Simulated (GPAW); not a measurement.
# O₂ in line between two Ir chains: one junction, four ways to compute it

The conductance of O₂ in line between two Ir chains at zero bias, for electrons of each energy, on one geometry (GPAW), by PBE and DZP basis; PBE and SZP basis; PBE and SZ basis; RPBE and DZP basis. SZ, SZP and DZP are atomic-orbital bases of growing size. The atoms stand where they were built, without relaxation. Spin–orbit coupling is left out. Both spins are treated alike.

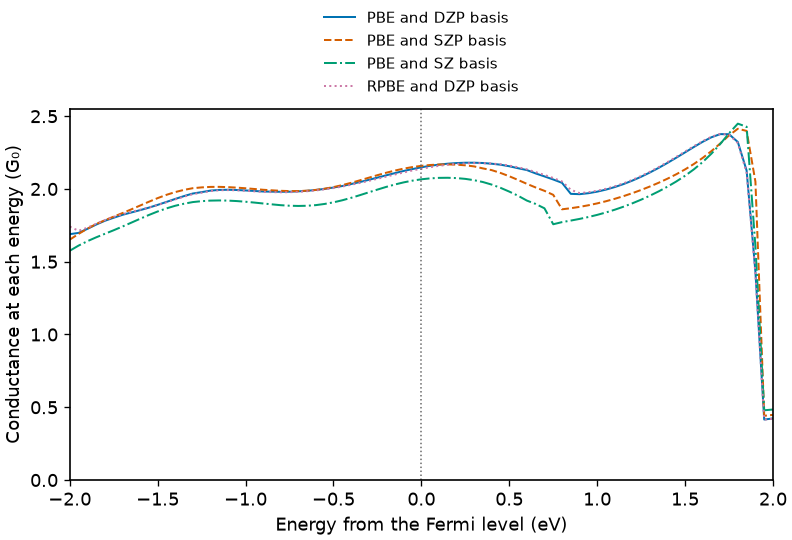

| run | conductance at the Fermi level (G₀ = 2e²/h) |
| --- | --- |
| PBE and DZP basis | 2.15 |
| PBE and SZP basis | 2.16 |
| PBE and SZ basis | 2.07 |
| RPBE and DZP basis | 2.14 |

At the Fermi level the conductances lie within 5 % of each other. The largest difference from the first one anywhere in the window is 0.62 G₀.

Measured cost of this study's runs, whether or not they are used above (GPAW, transmission, Ir7O, 16 atoms, k-mesh 1×1×3, transverse mesh 1×1), all on 1 thread of Arm Neoverse V2, shared host:

| level | basis | wall time |
| --- | --- | --- |
| PBE, LCAO | dzp | 3 min |
| PBE, LCAO | szp(dzp) | 2 min |
| PBE, LCAO | sz(dzp) | 100 s |
| RPBE, LCAO | dzp | 3 min |
